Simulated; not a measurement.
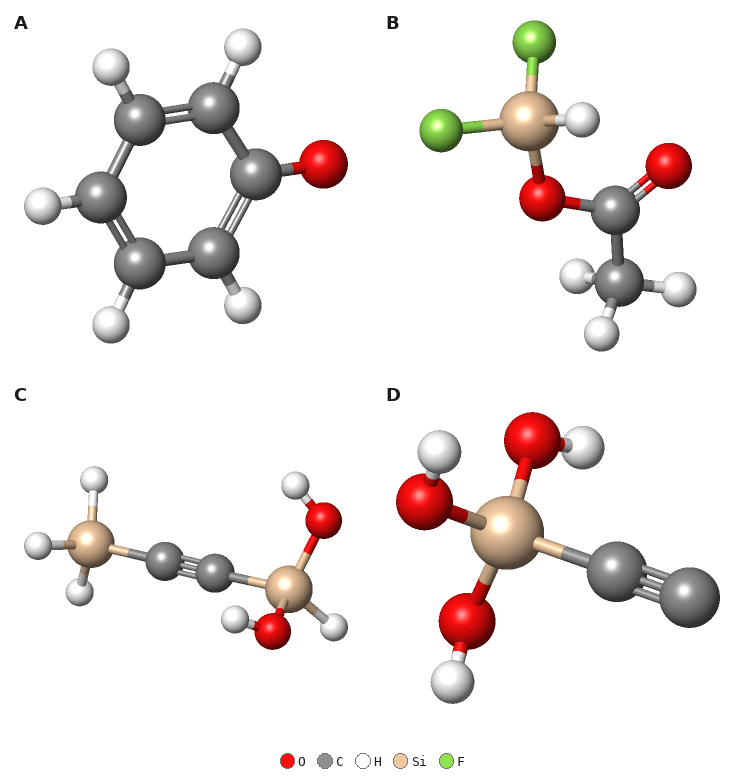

Simulated data, not a measurement (program: the program).

### Which panel belongs to which SMILES?
(1) [O-]c1ccccc1
(2) [C]#C[Si](O)(O)O
(3) CC(=O)O[SiH](F)F
(4) O[SiH](O)C#C[SiH3]

A is (1), B is (3), C is (4), D is (2).

Time and hardware: 4 timed runs behind this took 19 to 32 s of wall time each, on 2 to 4 threads of AMD EPYC 7R13 or Intel Xeon Platinum 8488C, plus one NVIDIA H100 GPU for 2 of the runs. Shared hosts and GPUs; development build.
